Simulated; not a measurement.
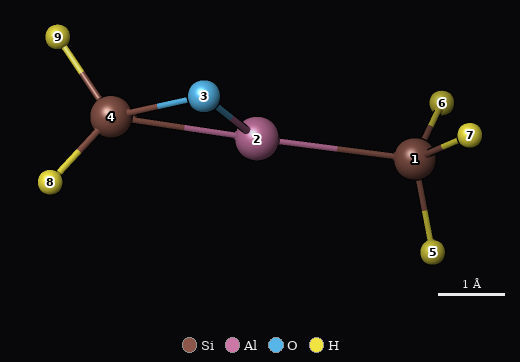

*The structure as given in the input (ball-and-stick view, seen at a tilt; atoms are numbered from 1 in the order of the input). Sticks mark near contacts.*

Frequency calculation of AlSi2H5O

AlSi2H5O, SMILES [SiH3][Al]1[O][SiH2]1, computed with B3LYP/6-31G*, RKS.

The geometry was optimised with B3LYP/6-31G*. Figures and captions count atoms from 1; the log counts them from 0 in places.

**Input file**
```yaml
crystal:
  periodic: [false, false, false]
  atoms:
    - {symbol: Si, position_ang: [-0.658919, 1.728063, -1.342646]}
    - {symbol: Al, position_ang: [-0.119868, -0.148215, 0.159581]}
    - {symbol: O, position_ang: [1.415305, -0.969966, 0.434748]}
    - {symbol: Si, position_ang: [0.482623, -1.895125, 1.534586]}
    - {symbol: H, position_ang: [-1.771900, 1.344748, -2.255812]}
    - {symbol: H, position_ang: [-1.105034, 2.903288, -0.542674]}
    - {symbol: H, position_ang: [0.514896, 2.130488, -2.165617]}
    - {symbol: H, position_ang: [0.405647, -3.348173, 1.205211]}
    - {symbol: H, position_ang: [0.925651, -1.791609, 2.955423]}
basis:
  gaussian:
    orbitals: "6-31G*"
total_charge: 0
hamiltonian:
  xc: {name: B3LYP}
phonons:
  temperatures:
    t_min: 298.15
    t_max: 298.15
    t_step: 1
```

Machine: 1 thread of Arm Neoverse V1, 112 GiB of memory available, shared host.

Run as:
```bash
dft run in.yaml --threads 1 --pin off --max-ram 3480MiB --events-out events.jsonl --progress --plain --runs-dir runs
```

**The program's output**
```
Functional definition: B3LYP
  name "B3LYP"
  parameter a0 = 0.2
  parameter ax = 0.72
  parameter ac = 0.81
  exchange = (1 - a0 - ax)*slater_x + ax*b88_x + a0*exact_x
  correlation = (1 - ac)*vwn_rpa_c + ac*lyp_c
824 factors; integrals over basis functions are off by at most 7.5e-4 eV
mean field evaluation 1: about -24473.9949 eV, gradient 6.1e1 eV
mean field evaluation 2: about -24361.3693 eV, gradient 1.9e2 eV
mean field evaluation 4: about -24481.0586 eV, gradient 8.1e0 eV
mean field evaluation 8: about -24481.3571 eV, gradient 2.2e-1 eV
mean field evaluation 16: about -24481.3572 eV, gradient 3.0e-5 eV
mean field -24481.35724762 eV, -899.6732847902 hartree, gradient 3.0e-5 eV, S^2 0.000000; 0 other end points of the search recorded, 0 dependent functions left out
the calculation of the forces begins
reference -24481.35753883 eV, -899.6732954919 hartree; 27, 27 occupied and 55, 55 virtual orbitals, 824 factors
these checks for a lower state are left out or cut short: stability, starts, cluster_reference, orbital_swaps, neighbouring_geometries, increment
824 factors; integrals over basis functions are off by at most 7.5e-4 eV
mean field -24481.35716450 eV, -899.6732817353 hartree, gradient 1.7e-6 eV, S^2 0.000000; 0 other end points of the search recorded, 0 dependent functions left out
[... from here on the field's lines of each further geometry are left out, up to the last ...]
the calculation of the forces begins
reference -24481.35748768 eV, -899.6732936121 hartree; 27, 27 occupied and 55, 55 virtual orbitals, 824 factors
these checks for a lower state are left out or cut short: stability, starts, cluster_reference, orbital_swaps, neighbouring_geometries, increment
824 factors; integrals over basis functions are off by at most 7.5e-4 eV
mean field -24481.35719821 eV, -899.6732829743 hartree, gradient 1.2e-6 eV, S^2 0.000000; 0 other end points of the search recorded, 0 dependent functions left out
the calculation of the forces begins
reference -24481.35748943 eV, -899.6732936764 hartree; 27, 27 occupied and 55, 55 virtual orbitals, 824 factors
WARN: phonons: modes at or below zero, which the zero-point energy, F, S and C_V leave out: 1, the lowest at -17.40 cm⁻¹. A minimum has none, and a first-order saddle one
Total energy: -24481.35753883 eV, -899.6732954919 hartree
Atom 0 at    -0.658919     1.728063    -1.342646 Å, force    -0.000219    -0.001036     0.001048 eV/Å
Atom 1 at    -0.119868    -0.148215     0.159581 Å, force    -0.001151     0.001092    -0.000691 eV/Å
Atom 2 at     1.415305    -0.969966     0.434748 Å, force     0.000681    -0.000817     0.000583 eV/Å
Atom 3 at     0.482623    -1.895125     1.534586 Å, force    -0.000133     0.000327    -0.000197 eV/Å
Atom 4 at    -1.771900     1.344748    -2.255812 Å, force     0.000097     0.000222     0.000110 eV/Å
Atom 5 at    -1.105034     2.903288    -0.542674 Å, force     0.000091    -0.000036    -0.000235 eV/Å
Atom 6 at     0.514896     2.130488    -2.165617 Å, force     0.000282     0.000388    -0.000575 eV/Å
Atom 7 at     0.405647    -3.348173     1.205211 Å, force     0.000405     0.000291     0.000373 eV/Å
Atom 8 at     0.925651    -1.791609     2.955423 Å, force    -0.000052    -0.000433    -0.000417 eV/Å
Dipole moment:    -0.349866     0.194621    -0.070158 e Å
Vibrations: -17.40 95.15 100.88 277.11 423.51 444.31 455.90 481.31 628.72 655.87 771.85 841.12 874.31 941.50 943.93 1000.68 2207.74 2219.49 2224.93 2239.97 2244.70 cm⁻¹, zero-point energy 1.244367 eV
```

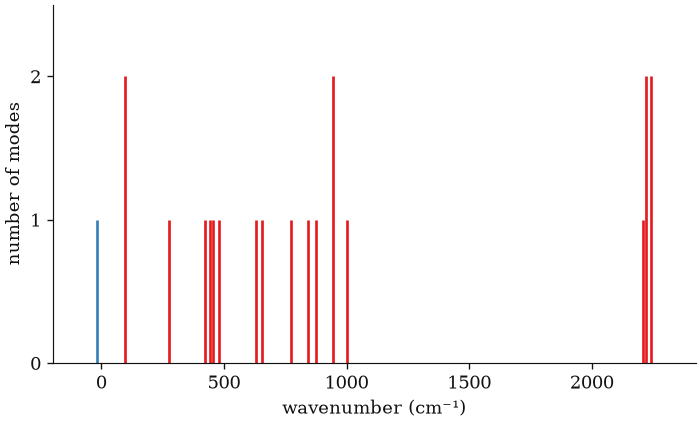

*Harmonic vibrational wavenumbers from the force constants; neighbouring modes closer than 10 cm⁻¹ are counted in one stick, and imaginary ones are drawn at negative wavenumbers.*

21 modes from 17i to 2245 cm⁻¹, 1 imaginary beyond 8i (17i cm⁻¹): not a clean minimum; so soft a mode can be a shallow saddle, an incomplete relaxation or noise of the force constants.

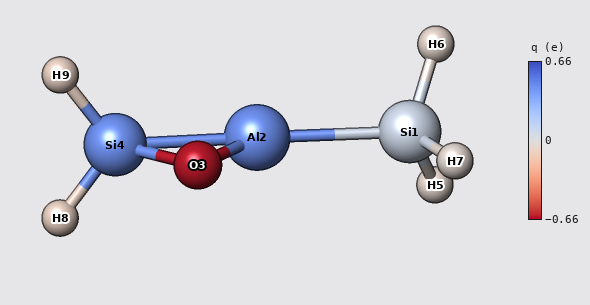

*Mulliken charges, as the colour of each atom (ball-and-stick view, seen at a tilt; atoms are numbered from 1 in the order of the input).*

By element: Si +0.06 to +0.43, Al +0.44, O −0.63 and H −0.08 to −0.04 e.

**Results in brief**

```tsv
quantity	value
outcome	converged
total energy	−899.673295 hartree
basis functions	82
largest force	0.002 eV/Å
zero-point energy	0.045730 hartree
dipole moment	1.95 D
wavenumbers, lowest and highest	17i and 2245 cm⁻¹
wall time	2.6 min
peak memory	0.16 GiB
```
